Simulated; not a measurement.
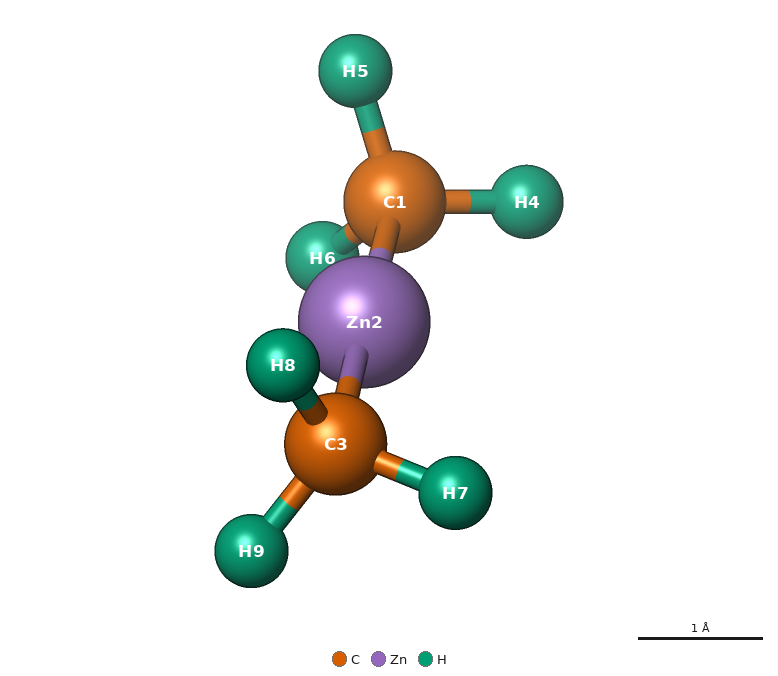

The view is orthographic, and the bar gives the scale. Computed geometry: PBE-D4/def2-SVP optimisation. No frequency run is at hand to confirm it as a minimum.

Give an XYZ file in the frame of the picture: x to the right, y up, z towards the viewer, origin at the mean of the atomic positions.

```xyz
9
C2H6Zn
C    0.24   0.98  -1.66
Zn  -0.01   0.01   0.00
C   -0.24  -0.98   1.67
H    1.30   0.98  -1.98
H   -0.08   2.04  -1.58
H   -0.35   0.53  -2.49
H    0.73  -1.37   2.04
H   -0.67  -0.34   2.47
H   -0.92  -1.85   1.53
```

The run behind this (9 atoms in its input) took 8.5 s on 8 threads (processor not recorded). The program was a development build.
